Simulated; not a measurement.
Band-structure calculation, with input and output: H

H (Fm-3m, 1 atom in the cell), computed with DFT, PBE, all-electron LAPW, non-relativistic, no spin polarisation.

It belongs to a series of runs on one base structure; here: no relativity.

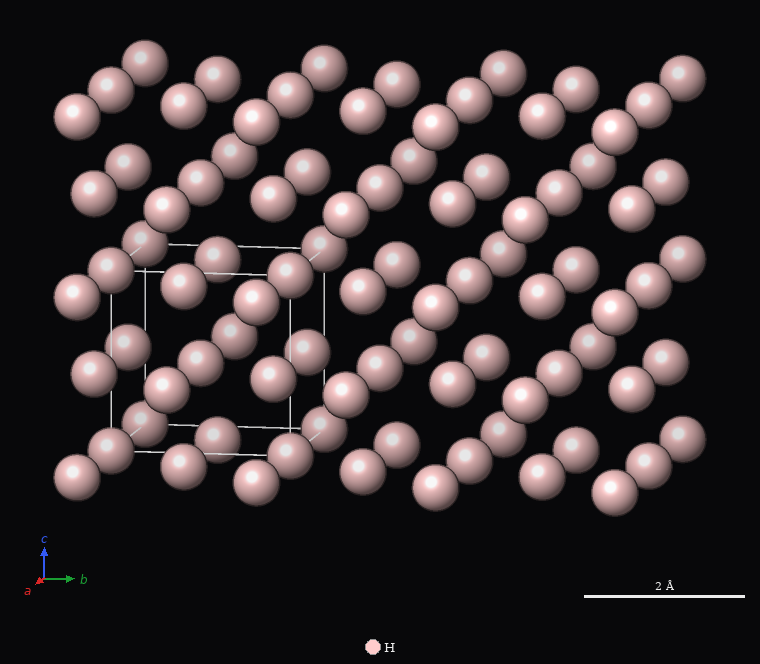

Fig. 1: The structure as given in the input (ball-and-stick view of the cell 4 times as large as that of the calculation, set on its symmetry axes, repeated 2 × 3 × 2, seen slightly off an axis).

**Input**
```yaml
crystal:
  lattice:
    - [0.0, 1.1413776438, 1.1413776438]
    - [1.1413776438, 0.0, 1.1413776438]
    - [1.1413776438, 1.1413776438, 0.0]
  atoms:
    - { symbol: H, position: [0.0, 0.0, 0.0] }
kpoints:
  mp_grid: { grid: [20, 20, 20] }
  band_path:
    path:
      - [0.0, 0.0, 0.0]
      - [0.5, 0.0, 0.5]
      - [0.625, 0.25, 0.625]
      - [0.375, 0.375, 0.75]
      - [0.0, 0.0, 0.0]
      - [0.5, 0.5, 0.5]
      - [0.5, 0.25, 0.75]
      - [0.5, 0.0, 0.5]
    npoints: 5
scf:
  occupations: { method: fermi_dirac, width: 0.05 }
hamiltonian:
  xc: pbe
  pseudopotentials:
    kind: all_electron
    lapw: { basis_error: 0.001 }
    relativity: none
output:
  forces: true
  stress: true
  eigenvalues: true
```

Launched with:
```bash
dft run input.yaml --threads 1 --pin off --max-ram 2048MiB --backend cpu --events-out ev --progress --plain --runs-dir out
```

**What the program printed**
```
LAPW: plane waves up to 8.136 Å⁻¹, error target 1.0e-3 eV per atom; H in spheres of 0.807 Å, 1 of its electrons in bands, Dirac shells [] (how accurate: hamiltonian.pseudopotentials.lapw.basis_error, Limitations)
Engine: dft, aarch64-unknown-linux-gnu
Pseudopotentials: kind: all_electron
Pseudopotential: H, LAPW, valence charge 1, lapw/all_electron/none/H, Schrödinger's equation, point nucleus
Functional definition: PBE
  parameter kappa = 0.804
  parameter beta = 0.06672455060314922
  exchange = pbe_x(kappa = kappa, mu = beta*pi^2/3)
  correlation = pbe_c(beta = beta)
Crystal: 1 atoms, lattice volume = 2.974 Å³
Basis set: ecut = 252.18581766403258 eV, 27 PW (Γ), exchange–correlation at level 2
Bands: 5, of which v1, the nominal top of the filled ones, is band 1 counted from 1 (0 counted from 0)
Symmetry: 48 space group operations
Space group: Fm-3m (ITA 225), of the structure as read, at distance tolerance 1.4e-5 Å
k-points: 256 of 8000
Non-local potential: H, projectors of the file, none
Initial density: superposition of atomic densities (chi_scale 0.1, normalization cell)
Initial wavefunctions: plane waves of lowest kinetic energy (no species holds an atomic orbital)
Functional: x = pbe(κ = 0.804, μ = 0.2195149727645171), c = pbe(β = 0.06672455060314922)
iter 1 solved again at ethr=5.09e-6 eV; its pass at ethr=1.00e-1 eV (dr2=5.09e-5 eV) is discarded
SCF iter   1: F=—  HF=-14.633642 eV  |F-HF|=—  |Δ(HF+E_count)|=         —  Δρ=2.37e-3  dr2=5.48e-5  ethr=5.09e-6  ⟨swp⟩=4.5  Hψ=12416  notcnv=0
preconditioner: auto → none  [metal: Δε(μ)=0.074 eV  Ē_g=44.216 eV  σ=0.050 eV  W_gap=0.36  n_scr=0 (ndim 8)  ℏωp=21.5 eV  f_vac=0.000  D(μ)=0.13/eV (n_scr^D=0)]
SCF iter   2: F=—  HF=-14.633732 eV  |F-HF|=—  |Δ(HF+E_count)|=   9.04e-5  Δρ=1.23e-3  dr2=1.49e-5  ethr=5.09e-6  ⟨swp⟩=1.6  Hψ=2704  notcnv=0
iter 3 solved again at ethr=2.43e-11 eV; its pass at ethr=1.49e-6 eV (dr2=2.43e-10 eV) is discarded
iter 3 did not close the SCF: its close was put off for a basis of augmented plane waves that was refined there (scf_convergence_deferred on its scf_iter line)
SCF iter   3: F=-14.633767 eV  HF=-14.633767 eV  |F-HF|=2.77e-8  |Δ(HF+E_count)|=   3.45e-5  Δρ=6.12e-6  dr2=2.55e-10  ethr=2.43e-11  ⟨swp⟩=2.6  Hψ=5413  notcnv=0
SCF iter   4: F=—  HF=-14.633767 eV  |F-HF|=—  |Δ(HF+E_count)|=         —  Δρ=1.02e-6  dr2=5.31e-12  ethr=2.43e-11  ⟨swp⟩=1.9  Hψ=2912  notcnv=0
the basis was enlarged: its passes take 2.8 MiB over the memory plan, 1 of 1 planned eigensolver slots
SCF iter   5: F=-14.633767 eV  HF=-14.633767 eV  |F-HF|=3.83e-10  |Δ(HF+E_count)|=   3.55e-9  Δρ=1.51e-7  dr2=1.14e-13  ethr=1.00e-12  ⟨swp⟩=1.6  Hψ=2704  notcnv=0
SCF 1 converged in 5 iterations: F = -14.633767 eV  dr2 = 1.14e-13
NSCF: frozen V_eff on 36 k-points
SCF converged after 5 iterations
Free energy (F): -14.633767 eV
Harris-Foulkes:  -14.633767 eV  (|F-HF|=3.83e-10)
Internal energy: -14.632707 eV  (E = F + TS)
E sigma→0 (E₀):  -14.633237 eV
Entropy (-TS):   -0.001060 eV (-1.060 meV/atom)
Fermi energy:    3.759168 eV
--- Per-component energies (eV) ---
  E_band       = -2.650034
  E_kinetic    = 13.913127
  E_xc         = -9.079824
  E_electrostatic = -19.466011  (all electrons and nuclei)
  E_smearing   = -0.001060  (= −TS)
  E_closure    = 0.000000  (closes the sum)
  E_atoms      = -12.488083  (free atoms, spherical and without spin; not in F)
  Σ components = -14.633767   (vs F -14.633767, Δ=0.00e0)
  Basis errors (estimates in eV, not in F): energy 1.1e-4 per atom: plane waves 1.1e-4 (5.6e-5 summed), levels above the bands 0.0e0, relativity 0.0e0, radial functions 9.8e-8, core shells 0.0e0; eigenvalues (radial functions only) 2.3e-3; not estimated: angular momenta, meshes, grids; target (lapw.basis_error) 1.0e-3; muffin-tin radii H 0.807 Å
--- Forces (eV/Å), atoms counted from 1 ---
  atom   1  H      0.00000000    -0.00000000    -0.00000000
  max |Σ_I F_I| component: 5.14e-32 eV/Å
--- Stress (GPa, compression-positive) ---
       -0.178432      -0.000000       0.000000
       -0.000000      -0.178432      -0.000000
        0.000000      -0.000000      -0.178432
  P = ⅓ Tr σ = -0.1784 GPa (-1.784 kbar)
--- Band table (eV; the first three rows and the last of 256) ---
  k-point 0: bands = ["-12.7001", "59.0117", "74.2860", "74.2860", "74.2860"]
  k-point 1: bands = ["-12.4900", "57.6193", "70.2431", "72.9097", "72.9097"]
  k-point 2: bands = ["-11.8602", "53.5893", "66.0055", "70.9106", "70.9106"]
  k-point 255: bands = ["13.5195", "26.8762", "26.8762", "28.2132", "78.0109"]
```

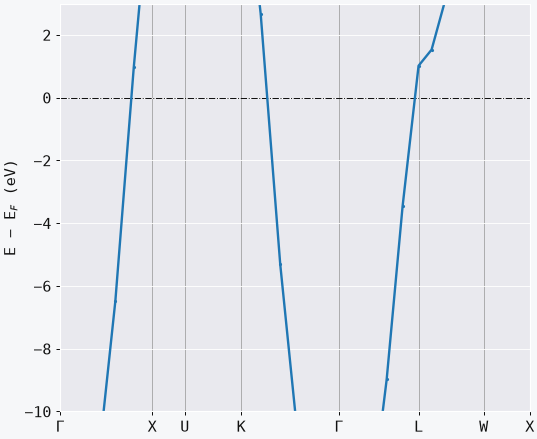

Fig. 2: Band structure along Γ–X–U–K–Γ–L–W–X, with energies from the Fermi level. Bands cross the Fermi level: a metal at this level of theory.

**Summary**

| quantity | value |
| --- | --- |
| outcome | converged |
| space group (tolerance 0.01 Å) | Fm-3m (225) |
| electrons in bands (core shells apart) | 1 |
| free energy | −14.6338 eV |
| Fermi energy | 3.759 eV |
| pressure | −0.18 GPa |
| electronic character | metal |
| largest force (length of the vector) | under 0.001 eV/Å |
| hardware | 1 thread of Arm Neoverse V1, 24 GiB of memory available, shared host |
| wall time | 3.4 s |
| peak memory | 0.18 GiB |
